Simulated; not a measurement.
# The potential across three layers of 1T-MgI₂

Three layers of 1T-MgI₂ between vacuum on both sides (PBE-D3(BJ), 12 × 12 k-points in the plane). The curve is the electrostatic potential energy of an electron, averaged over planes parallel to the surface; zero is the valence edge.

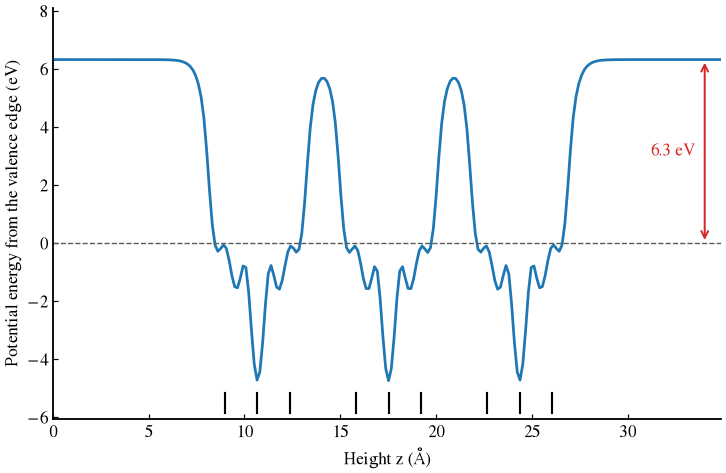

Away from the layers the potential is flat, and its height above the valence edge is the ionisation energy: 6.3 eV on both faces. The ticks at the foot mark the nine atomic layers, 17.0 Å from the first to the last. Near the atoms the curve depends on how their cores are smoothed; only its flat parts count here. PBE puts the valence edge too high as a rule, so measured ionisation energies tend to be larger. The sheet is a model: the run doesn't tell whether it can be made.

Unless a measurement is named, the values are calculated.

Run time: 92 s on 4 threads of Intel Xeon at 2.50GHz (Skylake/Cascade Lake), shared host (SCF, bands and DOS, PBE-D3(BJ), MgI2, 9 atoms, k-mesh 12×12×1, cutoff 420 eV).
